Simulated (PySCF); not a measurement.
# C₆H₉FOSi (SMILES C=CC[SiH2]/C(F)=C/C=O): what the fields show

```xyz
18

C     1.6717    1.2815   -1.1030
C     1.9834    0.5349   -0.0591
C     1.8104   -0.9462   -0.0023
Si    0.2525   -1.4138    1.0038
C    -1.2172   -0.6864    0.0364
F    -1.5816   -1.4251   -1.0331
C    -1.8596    0.4612    0.2761
C    -2.9451    0.9902   -0.5444
O    -3.5274    2.0223   -0.3231
H     1.2822    0.8493   -2.0106
H     1.7985    2.3501   -1.1011
H     2.3697    0.9928    0.8420
H     1.7211   -1.3490   -1.0128
H     2.6858   -1.4037    0.4596
H     0.0725   -2.8649    1.0525
H     0.2450   -0.7923    2.3279
H    -1.5639    1.0461    1.1332
H    -3.2068    0.3594   -1.4136
```

Geometry: GFN2-xTB.

Level of theory: PBE0/pcSseg-1, SCF density, gas phase, non-relativistic in PySCF 2.14.0.

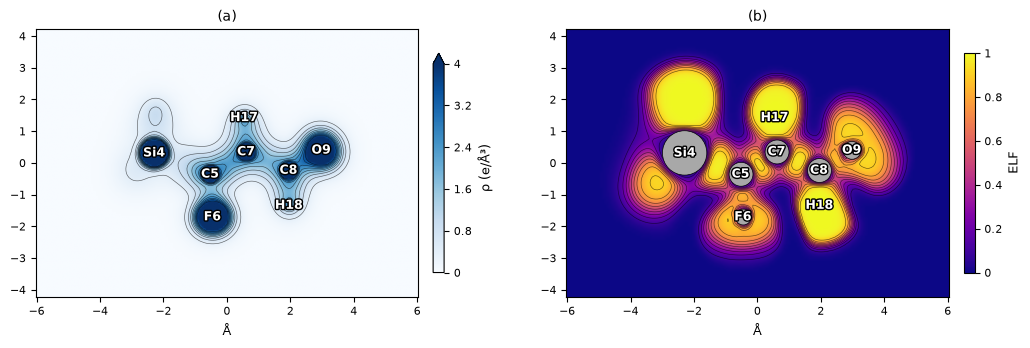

Figure 1. (a) electron density; (b) ELF on the plane of atoms C7, C8 and H18. Grey discs cover the atomic cores in the ELF map.

> Interpret the plot.

- The section cuts through Si, C, F, O and H sites.
- C–O (1.21 Å): ρ is about 3.3 e/Å³ halfway; the ELF peaks at about 0.85 between the atoms; a short, multiple covalent bond.
- C–C (1.34 Å): ρ is about 2.3 e/Å³ halfway; the ELF peaks at about 0.95 between the atoms (a multiple bond).
- C–F (1.35 Å): ρ at the midpoint is about 2.2 e/Å³, with its minimum of 1.7 e/Å³ about 0.5 Å from C; the ELF peaks at about 0.85 between the atoms: a polar covalent bond.
- C–Si (1.90 Å): the density is about 0.93 e/Å³ at the midpoint; the ELF peaks at about 1 between the atoms: localised, covalent bonding.
- C–H (1.08 Å): ρ at the midpoint is about 2 e/Å³; the ELF climbs to about 1 towards the hydrogen, as it does in any bond to H; a covalent bond by its length.
- The ELF also peaks beside F6 and O9, away from the bonds: lone-pair regions.

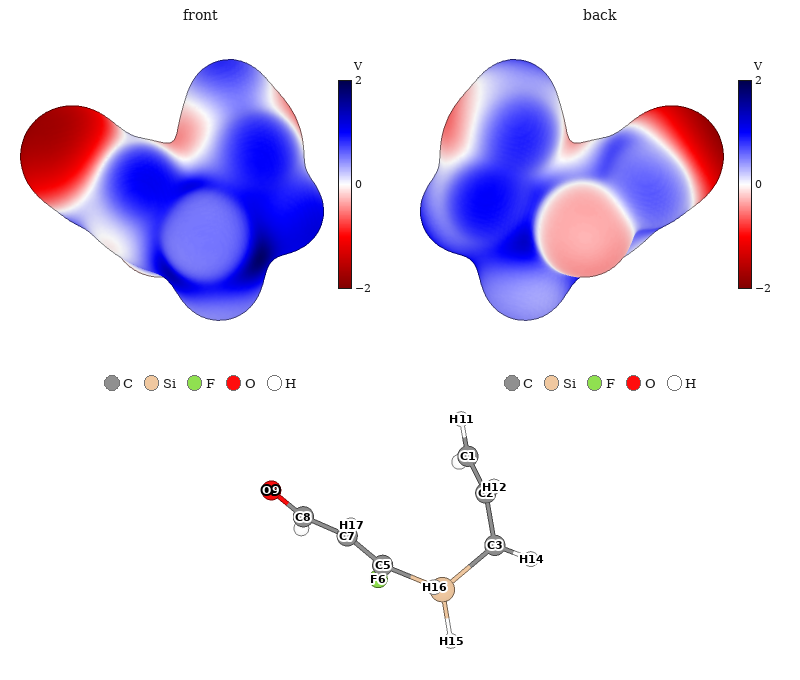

Figure 2. The electrostatic potential painted on the density surface at 0.002 e/bohr³, seen from the front and from behind; red is negative and blue positive. The bare structure is drawn below in the same view.

> Which sites attract a positive test charge, and which a negative one?

A positive charge is drawn to the negative regions and a negative charge to the positive ones. The most negative region (about −1.8 V) lies over O9, the most positive (about +1.7 V) over Si4. O9 is a likely acceptor of a hydrogen bond.

> What dipole moment does the calculation give?

Its dipole moment is 4.06 D.

Cost: the PBE0/pcSseg-1 NMR shielding run behind this (18 atoms in its input) took 86 s of wall time on one thread of Arm Neoverse N1, with a peak memory of 0.93 GiB. The host was shared, so the time is rough.
